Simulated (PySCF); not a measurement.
**trimethylgallium (C3H9Ga): NMR shifts at several levels of theory**

How much do the NMR shifts of trimethylgallium (C3H9Ga) (`[CH3][Ga]([CH3])[CH3]`) depend on the level of theory, and what does each level cost?

Computed with PySCF 2.14.0, with density-fitted response routines of our own, on a single molecule in the gas phase. Atoms are numbered from 0 throughout.

1 further run of the same task is left out (for a known fault of the program).

## 1. Starting geometry

13 atoms, charge 0, multiplicity 1; geometry from: GFN2-xTB. The atoms were then displaced at random by about 0.01 Å, so the start is not that level's minimum.

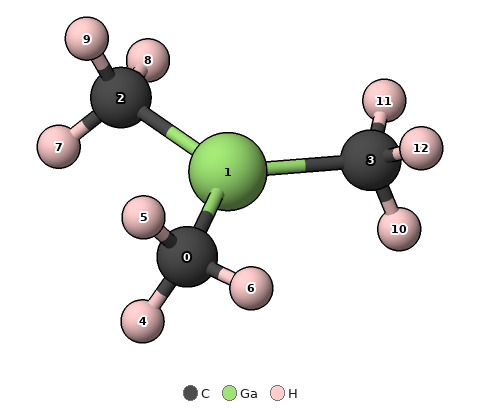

The starting geometry (carbon dark grey, gallium green, hydrogen pink), atoms numbered; sticks join atoms by distance.

## 2. Optimising the geometry at PBE0-D3(BJ)/def2-SVP

The job: settings as JSON, then the geometry in Å.

```
{"job": {"xc": "PBE0", "basis": "def2-SVP", "d3": "d3bj", "grid": 1, "shake": 0.01, "kind": "geom"}, "charge": 0, "multiplicity": 1}
C     -0.661550     1.880710     0.264840
Ga    -0.010650    -0.022270     0.083230
C      1.980830    -0.381880     0.263230
C     -1.290250    -1.538710    -0.280760
H     -0.307940     2.522500    -0.566570
H     -0.342540     2.365820     1.192300
H     -1.764420     1.955270     0.242300
H      2.592890     0.283950    -0.389590
H      2.255640    -1.407400     0.043240
H      2.334390    -0.189560     1.305210
H     -1.718770    -1.490440    -1.290660
H     -0.849500    -2.519820    -0.141750
H     -2.212320    -1.475060     0.386060
```

Command:

```console
> OMP_NUM_THREADS=1 python probes_run.py task.json out
```

One launch serves the whole session: the jobs run in the order shown.

The program printed:

```text
step   0  E = -2043.85733125  max force = 0.019899
step   1  E = -2043.86133776  max force = 0.004904
step   2  E = -2043.86155856  max force = 0.001467
step   3  E = -2043.86167173  max force = 0.000977
step   4  E = -2043.86171141  max force = 0.000864
step   5  E = -2043.86172534  max force = 0.000437
optimisation converged
```

Run time: 54 s. Hardware: 1 thread of Arm Neoverse N1, shared host; peak memory 0.51 GiB.

The steps of the relaxation:

```
step  energy from step 0 (eV)  largest force component (eV/Å)
   0                   0.0000                          1.0232
   1                  -0.1090                          0.2522
   2                  -0.1150                          0.0754
   3                  -0.1181                          0.0502
   4                  -0.1192                          0.0444
   5                  -0.1196                          0.0225
```

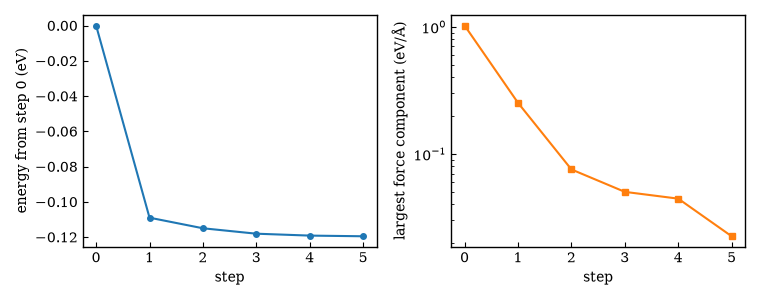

Energy and largest force along the relaxation.

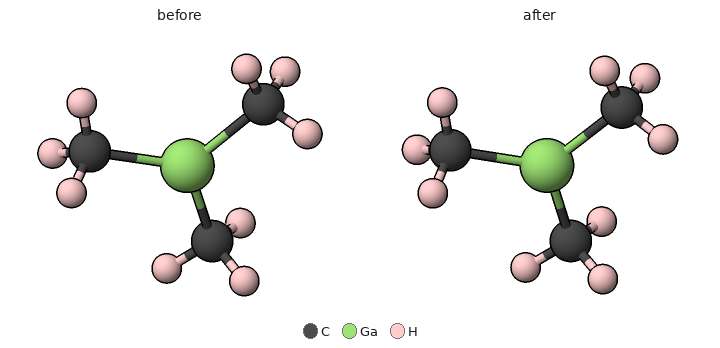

The geometry before (left) and after (right).

Close pairs (by a distance rule), those that changed most:

```
  bond  before (Å)  after (Å)  change (Å)
Ga1–C2       2.032      1.976      -0.056
Ga1–C3       2.017      1.975      -0.043
C0–Ga1       2.019      1.977      -0.042
C3–H12       1.140      1.102      -0.038
 C2–H8       1.084      1.100      +0.015
C3–H11       1.085      1.100      +0.015
 C2–H9       1.117      1.103      -0.014
 C2–H7       1.115      1.102      -0.013
```

The end geometry stands in the next job.

```csv
at the end point,value
point group (found at 0.08 Å tolerance),C1
"rotational constants (GHz, main isotopes)","5.014, 4.808, 2.572"
dipole moment (D),0.03
```

## 3. Shielding tensors: PBE0/pcSseg-2

The job: settings as JSON, then the geometry in Å.

```
{"job": {"kind": "nmr", "xc": "PBE0", "basis": "pcSseg-2", "pop": false}, "charge": 0, "multiplicity": 1}
C     -0.651650     1.828238     0.219866
Ga    -0.004424    -0.035280     0.088419
C      1.939464    -0.360747     0.226528
C     -1.292916    -1.506209    -0.185552
H     -0.267929     2.421480    -0.627239
H     -0.266939     2.306242     1.135771
H     -1.748882     1.902908     0.221627
H      2.493905     0.292585    -0.466891
H      2.219524    -1.404830     0.024552
H      2.285216    -0.103385     1.242221
H     -1.727590    -1.422293    -1.196751
H     -0.840223    -2.504142    -0.093133
H     -2.133652    -1.430992     0.522882
```

Level: GIAO PBE0/pcSseg-2 NMR shielding, non-relativistic, gas phase.

The program printed:

```text
coarse grid: 45208 points
cycle   1  E = -2044.1385466620  dE = -6.339e-01  |g| = 1.207e+00  |ddm| = 2.292e+00
cycle   2  E = -2044.0360649207  dE =  1.025e-01  |g| = 1.594e+00  |ddm| = 9.750e-01
cycle   3  E = -2044.2737332741  dE = -2.377e-01  |g| = 1.231e-01  |ddm| = 5.515e-01
cycle   4  E = -2044.2742302845  dE = -4.970e-04  |g| = 5.684e-02  |ddm| = 6.807e-02
cycle   5  E = -2044.2749942054  dE = -7.639e-04  |g| = 1.340e-03  |ddm| = 3.453e-02
cycle   6  E = -2044.2749944397  dE = -2.343e-07  |g| = 2.597e-04  |ddm| = 1.455e-03
final grid: 95264 points
cycle   7  E = -2044.2750012758  dE = -3.652e-08  |g| = 3.383e-04  |ddm| = 2.062e-03
cycle   8  E = -2044.2750012675  dE =  8.260e-09  |g| = 5.255e-04  |ddm| = 4.734e-04
cycle   9  E = -2044.2750012930  dE = -2.545e-08  |g| = 4.284e-05  |ddm| = 1.912e-04
cycle  10  E = -2044.2750012934  dE = -4.616e-10  |g| = 5.002e-06  |ddm| = 4.525e-05
converged SCF energy = -2044.2750012934

GIAO shielding tensors (ppm)
atom      isotropic    diamagn.    paramagn.     s11        s22        s33       span
  0 C      185.611     239.940     -54.329    168.815    192.722    195.296     26.480
  1 Ga     985.835    2642.235   -1656.400    857.933    892.477   1207.094    349.161
  2 C      184.779     239.573     -54.794    168.613    190.489    195.234     26.621
  3 C      183.985     239.410     -55.425    168.579    188.325    195.050     26.471
  4 H       31.410      29.392       2.018     27.114     28.565     38.552     11.438
  5 H       31.281      29.284       1.997     26.785     28.751     38.307     11.522
  6 H       30.996      29.387       1.609     26.050     28.981     37.958     11.908
  7 H       31.183      29.272       1.911     26.644     28.761     38.144     11.501
  8 H       30.948      29.198       1.750     26.055     28.780     38.010     11.955
  9 H       31.356      29.120       2.235     27.104     28.560     38.403     11.299
 10 H       31.309      29.180       2.129     27.232     28.402     38.294     11.062
 11 H       30.904      29.131       1.772     26.003     28.756     37.952     11.949
 12 H       31.103      29.071       2.032     26.610     28.622     38.076     11.466
```

Run time: 74 s. Hardware: 1 thread of Arm Neoverse N1, shared host; peak memory 1.2 GiB.

Shifts follow as δ = σ(reference) − σ, with reference shieldings (ppm) from runs at the same level and on the same kind of geometry: 1H TMS 31.25, 13C TMS 184.1, 71Ga GaH4- 1718. The references are single molecules in the gas phase. Shifts against hydride references such as AlH4− lie on their own scale. Atoms listed in one row are averaged.

```csv
atoms,environment,σ (ppm),δ (ppm)
"C0, C2, C3",methyl carbon bonded to Ga,184.8,-0.7
"H4, H5, H6, H7, H8 and 4 more",hydrogen on a methyl carbon bonded to Ga,31.17,0.08
Ga1,Ga bonded to 3 C,986,732
```

## 4. Shielding tensors: mPW1PW91/pcSseg-2

Settings changed since step 3:

```diff
@@ -1,2 +1,2 @@
-{"job": {"kind": "nmr", "xc": "PBE0", "basis": "pcSseg-2", "pop": false}, "charge": 0, "multiplicity": 1}
+{"job": {"kind": "nmr", "xc": "mPW1PW91", "basis": "pcSseg-2", "pop": false}, "charge": 0, "multiplicity": 1}
 C     -0.651650     1.828238     0.219866
```

With the program's defaults for keys left out, this is: GIAO mPW1PW91/pcSseg-2 NMR shielding, non-relativistic, gas phase.

The program printed:

```text
coarse grid: 45208 points
cycle   1  E = -2044.6812578464  dE = -6.317e-01  |g| = 1.194e+00  |ddm| = 2.284e+00
cycle   2  E = -2044.5806660955  dE =  1.006e-01  |g| = 1.577e+00  |ddm| = 9.792e-01
cycle   3  E = -2044.8159820010  dE = -2.353e-01  |g| = 1.251e-01  |ddm| = 5.536e-01
cycle   4  E = -2044.8165327077  dE = -5.507e-04  |g| = 5.673e-02  |ddm| = 6.957e-02
cycle   5  E = -2044.8172935766  dE = -7.609e-04  |g| = 1.320e-03  |ddm| = 3.460e-02
cycle   6  E = -2044.8172938105  dE = -2.339e-07  |g| = 2.357e-04  |ddm| = 1.426e-03
final grid: 95264 points
cycle   7  E = -2044.8172793107  dE = -4.580e-08  |g| = 3.115e-04  |ddm| = 2.392e-03
cycle   8  E = -2044.8172793038  dE =  6.928e-09  |g| = 4.785e-04  |ddm| = 4.406e-04
cycle   9  E = -2044.8172793253  dE = -2.146e-08  |g| = 3.872e-05  |ddm| = 1.748e-04
cycle  10  E = -2044.8172793256  dE = -3.643e-10  |g| = 5.410e-06  |ddm| = 3.940e-05
converged SCF energy = -2044.8172793256

GIAO shielding tensors (ppm)
atom      isotropic    diamagn.    paramagn.     s11        s22        s33       span
  0 C      184.775     240.066     -55.290    168.131    191.803    194.392     26.262
  1 Ga     980.680    2642.640   -1661.960    852.214    886.524   1203.304    351.090
  2 C      183.957     239.699     -55.742    167.931    189.595    194.345     26.414
  3 C      183.177     239.523     -56.346    167.905    187.461    194.164     26.259
  4 H       31.449      29.397       2.052     27.181     28.625     38.541     11.361
  5 H       31.321      29.286       2.035     26.853     28.811     38.299     11.446
  6 H       31.039      29.391       1.647     26.124     29.042     37.951     11.827
  7 H       31.224      29.274       1.950     26.713     28.821     38.138     11.425
  8 H       30.990      29.198       1.792     26.127     28.843     38.002     11.875
  9 H       31.395      29.119       2.276     27.171     28.619     38.395     11.224
 10 H       31.349      29.178       2.172     27.298     28.462     38.288     10.990
 11 H       30.947      29.125       1.821     26.076     28.820     37.944     11.868
 12 H       31.144      29.063       2.080     26.678     28.683     38.070     11.391
```

Run time: 73 s. Hardware: 1 thread of Arm Neoverse N1, shared host; peak memory 1.2 GiB.

In short: δ C0 -0.4, Ga1 730, H4 0.09 ppm (means over like atoms).

## 5. NMR shieldings: WP04/pcSseg-2

Settings changed since step 4:

```diff
@@ -1,2 +1,2 @@
-{"job": {"kind": "nmr", "xc": "mPW1PW91", "basis": "pcSseg-2", "pop": false}, "charge": 0, "multiplicity": 1}
+{"job": {"kind": "nmr", "xc": "WP04", "basis": "pcSseg-2", "pop": false}, "charge": 0, "multiplicity": 1}
 C     -0.651650     1.828238     0.219866
```

Method: GIAO WP04/pcSseg-2 NMR shielding, non-relativistic, gas phase.

The program printed:

```text
coarse grid: 45208 points
cycle   1  E = -2058.4793802381  dE = -6.193e-01  |g| = 9.376e-01  |ddm| = 2.287e+00
cycle   2  E = -2058.3401813936  dE =  1.392e-01  |g| = 1.158e+00  |ddm| = 1.295e+00
cycle   3  E = -2058.6742458083  dE = -3.341e-01  |g| = 1.532e-01  |ddm| = 7.897e-01
cycle   4  E = -2058.6751849956  dE = -9.392e-04  |g| = 7.084e-02  |ddm| = 4.891e-02
cycle   5  E = -2058.6757497600  dE = -5.648e-04  |g| = 3.491e-03  |ddm| = 2.920e-02
cycle   6  E = -2058.6757526670  dE = -2.907e-06  |g| = 1.872e-03  |ddm| = 6.029e-03
final grid: 95264 points
cycle   7  E = -2058.6757359757  dE =  1.438e-07  |g| = 2.942e-03  |ddm| = 5.350e-03
cycle   8  E = -2058.6757349565  dE =  1.019e-06  |g| = 5.046e-03  |ddm| = 3.742e-03
cycle   9  E = -2058.6757370060  dE = -2.050e-06  |g| = 3.066e-04  |ddm| = 1.705e-03
cycle  10  E = -2058.6757370362  dE = -3.018e-08  |g| = 1.991e-05  |ddm| = 3.712e-04
cycle  11  E = -2058.6757370363  dE = -9.277e-11  |g| = 3.399e-06  |ddm| = 1.418e-05
converged SCF energy = -2058.6757370363

GIAO shielding tensors (ppm)
atom      isotropic    diamagn.    paramagn.     s11        s22        s33       span
  0 C      172.700     240.575     -67.875    158.765    177.473    181.861     23.096
  1 Ga    1023.479    2647.238   -1623.759    915.309    945.612   1209.517    294.207
  2 C      171.972     240.276     -68.305    158.540    175.391    181.984     23.444
  3 C      171.283     240.133     -68.849    158.503    173.532    181.815     23.312
  4 H       31.759      30.159       1.600     27.900     29.189     38.187     10.287
  5 H       31.656      30.012       1.644     27.609     29.355     38.003     10.395
  6 H       31.434      30.085       1.349     26.965     29.548     37.788     10.823
  7 H       31.572      30.046       1.525     27.478     29.366     37.871     10.392
  8 H       31.385      29.916       1.469     26.959     29.368     37.829     10.870
  9 H       31.710      29.893       1.817     27.884     29.184     38.062     10.178
 10 H       31.672      29.993       1.679     28.005     29.039     37.972      9.966
 11 H       31.344      29.870       1.474     26.912     29.348     37.771     10.859
 12 H       31.499      29.830       1.669     27.439     29.244     37.814     10.375
```

Wall time 76 s (1 thread of Arm Neoverse N1, shared host); peak memory 1.2 GiB.

Key values: δ C0 0.1, Ga1 643, H4 0.05 ppm (means over like atoms).

## 6. NMR shieldings: B97-2/pcSseg-2

Settings changed since step 5:

```diff
@@ -1,2 +1,2 @@
-{"job": {"kind": "nmr", "xc": "WP04", "basis": "pcSseg-2", "pop": false}, "charge": 0, "multiplicity": 1}
+{"job": {"kind": "nmr", "xc": "B97-2", "basis": "pcSseg-2", "pop": false}, "charge": 0, "multiplicity": 1}
 C     -0.651650     1.828238     0.219866
```

Method: GIAO B97-2/pcSseg-2 NMR shielding, non-relativistic, gas phase.

The program printed:

```text
coarse grid: 45208 points
cycle   1  E = -2045.0112306041  dE = -6.499e-01  |g| = 1.071e+00  |ddm| = 2.295e+00
cycle   2  E = -2044.9189858997  dE =  9.224e-02  |g| = 1.408e+00  |ddm| = 9.742e-01
cycle   3  E = -2045.1358668987  dE = -2.169e-01  |g| = 1.343e-01  |ddm| = 5.527e-01
cycle   4  E = -2045.1363856847  dE = -5.188e-04  |g| = 6.009e-02  |ddm| = 6.908e-02
cycle   5  E = -2045.1372221879  dE = -8.365e-04  |g| = 1.125e-03  |ddm| = 3.645e-02
cycle   6  E = -2045.1372223137  dE = -1.258e-07  |g| = 4.372e-04  |ddm| = 1.605e-03
final grid: 95264 points
cycle   7  E = -2045.1372127918  dE = -5.124e-08  |g| = 5.886e-04  |ddm| = 2.571e-03
cycle   8  E = -2045.1372127617  dE =  3.008e-08  |g| = 9.534e-04  |ddm| = 8.407e-04
cycle   9  E = -2045.1372128430  dE = -8.124e-08  |g| = 7.618e-05  |ddm| = 3.488e-04
cycle  10  E = -2045.1372128446  dE = -1.618e-09  |g| = 4.752e-06  |ddm| = 8.895e-05
cycle  11  E = -2045.1372128446  dE = -1.819e-12  |g| = 3.630e-06  |ddm| = 6.397e-06
converged SCF energy = -2045.1372128446

GIAO shielding tensors (ppm)
atom      isotropic    diamagn.    paramagn.     s11        s22        s33       span
  0 C      184.736     240.324     -55.588    168.874    191.284    194.051     25.177
  1 Ga     994.493    2643.776   -1649.283    870.537    904.571   1208.372    337.834
  2 C      183.928     239.977     -56.049    168.669    189.050    194.065     25.396
  3 C      183.157     239.806     -56.649    168.633    186.951    193.887     25.254
  4 H       31.513      29.530       1.983     27.304     28.729     38.506     11.201
  5 H       31.390      29.399       1.991     26.983     28.912     38.275     11.292
  6 H       31.122      29.492       1.630     26.271     29.132     37.964     11.693
  7 H       31.294      29.402       1.892     26.843     28.922     38.118     11.275
  8 H       31.074      29.298       1.775     26.273     28.934     38.013     11.740
  9 H       31.459      29.241       2.218     27.293     28.724     38.359     11.066
 10 H       31.413      29.321       2.093     27.420     28.568     38.252     10.831
 11 H       31.029      29.226       1.803     26.221     28.911     37.956     11.735
 12 H       31.215      29.176       2.039     26.809     28.784     38.052     11.243
```

Wall time 77 s (1 thread of Arm Neoverse N1, shared host); peak memory 1.2 GiB.

Key values: δ C0 -0.5, Ga1 719, H4 0.08 ppm (means over like atoms).

## 7. Nuclear shieldings: BHandHLYP/pcSseg-2

Settings changed since step 6:

```diff
@@ -1,2 +1,2 @@
-{"job": {"kind": "nmr", "xc": "B97-2", "basis": "pcSseg-2", "pop": false}, "charge": 0, "multiplicity": 1}
+{"job": {"kind": "nmr", "xc": "BHandHLYP", "basis": "pcSseg-2", "pop": false}, "charge": 0, "multiplicity": 1}
 C     -0.651650     1.828238     0.219866
```

Level: GIAO BHandHLYP/pcSseg-2 NMR shielding, non-relativistic, gas phase.

The program printed:

```text
coarse grid: 45208 points
cycle   1  E = -2044.4875103262  dE = -6.226e-01  |g| = 9.376e-01  |ddm| = 2.239e+00
cycle   2  E = -2044.4831186230  dE =  4.392e-03  |g| = 1.021e+00  |ddm| = 6.545e-01
cycle   3  E = -2044.5662409271  dE = -8.312e-02  |g| = 9.358e-02  |ddm| = 3.050e-01
cycle   4  E = -2044.5667364417  dE = -4.955e-04  |g| = 3.397e-02  |ddm| = 4.599e-02
cycle   5  E = -2044.5670120185  dE = -2.756e-04  |g| = 2.219e-03  |ddm| = 2.290e-02
cycle   6  E = -2044.5670139814  dE = -1.963e-06  |g| = 1.589e-04  |ddm| = 3.901e-03
final grid: 95264 points
cycle   7  E = -2044.5670080022  dE = -2.558e-08  |g| = 1.039e-04  |ddm| = 1.287e-03
cycle   8  E = -2044.5670080033  dE = -1.123e-09  |g| = 9.625e-05  |ddm| = 1.860e-04
cycle   9  E = -2044.5670080047  dE = -1.342e-09  |g| = 1.211e-05  |ddm| = 4.804e-05
cycle  10  E = -2044.5670080047  dE = -4.093e-11  |g| = 6.813e-06  |ddm| = 1.545e-05
converged SCF energy = -2044.5670080047

GIAO shielding tensors (ppm)
atom      isotropic    diamagn.    paramagn.     s11        s22        s33       span
  0 C      186.746     237.555     -50.809    171.203    193.281    195.753     24.551
  1 Ga    1053.842    2641.251   -1587.409    935.375    970.107   1256.045    320.670
  2 C      185.914     237.172     -51.258    170.996    191.368    195.376     24.380
  3 C      185.100     237.026     -51.926    170.861    189.287    195.151     24.289
  4 H       31.640      29.512       2.128     27.341     28.771     38.807     11.466
  5 H       31.518      29.428       2.089     27.012     28.959     38.582     11.569
  6 H       31.251      29.537       1.713     26.265     29.186     38.301     12.036
  7 H       31.425      29.408       2.017     26.875     28.971     38.429     11.554
  8 H       31.200      29.343       1.857     26.264     28.986     38.349     12.085
  9 H       31.588      29.263       2.325     27.333     28.772     38.659     11.326
 10 H       31.545      29.297       2.247     27.472     28.616     38.547     11.075
 11 H       31.157      29.296       1.861     26.217     28.962     38.292     12.075
 12 H       31.345      29.231       2.114     26.839     28.834     38.363     11.524
```

Run time: 74 s. Hardware: 1 thread of Arm Neoverse N1, shared host; peak memory 1.2 GiB.

Key values: δ C0 -1.7, Ga1 692, H4 0.04 ppm (means over like atoms).

## 8. Nuclear shieldings: CAM-B3LYP/pcSseg-2

Settings changed since step 7:

```diff
@@ -1,2 +1,2 @@
-{"job": {"kind": "nmr", "xc": "BHandHLYP", "basis": "pcSseg-2", "pop": false}, "charge": 0, "multiplicity": 1}
+{"job": {"kind": "nmr", "xc": "CAM-B3LYP", "basis": "pcSseg-2", "pop": false}, "charge": 0, "multiplicity": 1}
 C     -0.651650     1.828238     0.219866
```

Level: GIAO CAM-B3LYP/pcSseg-2 NMR shielding, non-relativistic, gas phase.

The program printed:

```text
coarse grid: 45208 points
cycle   1  E = -2044.6278238735  dE = -5.969e-01  |g| = 1.156e+00  |ddm| = 2.256e+00
cycle   2  E = -2044.5848987254  dE =  4.293e-02  |g| = 1.419e+00  |ddm| = 7.568e-01
cycle   3  E = -2044.7322659533  dE = -1.474e-01  |g| = 1.189e-01  |ddm| = 3.952e-01
cycle   4  E = -2044.7331785460  dE = -9.126e-04  |g| = 4.072e-02  |ddm| = 5.785e-02
cycle   5  E = -2044.7335824964  dE = -4.040e-04  |g| = 2.126e-03  |ddm| = 2.614e-02
cycle   6  E = -2044.7335851048  dE = -2.608e-06  |g| = 1.965e-04  |ddm| = 4.844e-03
final grid: 95264 points
cycle   7  E = -2044.7335796639  dE = -3.741e-08  |g| = 1.338e-04  |ddm| = 1.116e-03
cycle   8  E = -2044.7335796654  dE = -1.452e-09  |g| = 1.466e-04  |ddm| = 2.192e-04
cycle   9  E = -2044.7335796687  dE = -3.278e-09  |g| = 1.778e-05  |ddm| = 6.817e-05
cycle  10  E = -2044.7335796687  dE = -5.275e-11  |g| = 1.197e-05  |ddm| = 2.246e-05
converged SCF energy = -2044.7335796687

GIAO shielding tensors (ppm)
atom      isotropic    diamagn.    paramagn.     s11        s22        s33       span
  0 C      183.903     237.239     -53.336    166.241    191.434    194.036     27.795
  1 Ga     939.340    2640.465   -1701.124    792.016    829.093   1196.913    404.897
  2 C      183.020     236.870     -53.849    166.003    189.114    193.945     27.941
  3 C      182.156     236.736     -54.580    165.854    186.869    193.744     27.890
  4 H       31.470      29.435       2.035     27.245     28.669     38.496     11.251
  5 H       31.339      29.389       1.950     26.914     28.855     38.247     11.333
  6 H       31.049      29.520       1.529     26.177     29.078     37.891     11.714
  7 H       31.241      29.355       1.886     26.775     28.865     38.083     11.308
  8 H       31.000      29.344       1.655     26.180     28.878     37.941     11.761
  9 H       31.417      29.227       2.190     27.235     28.668     38.347     11.111
 10 H       31.371      29.225       2.146     27.372     28.507     38.235     10.863
 11 H       30.955      29.310       1.645     26.129     28.854     37.881     11.752
 12 H       31.160      29.217       1.943     26.742     28.727     38.011     11.269
```

Run time: 1.7 min. Hardware: 1 thread of Arm Neoverse N1, shared host; peak memory 1.6 GiB.

In short: δ C0 -0.5, Ga1 767, H4 0.11 ppm (means over like atoms).

[end of part 1 of 2]
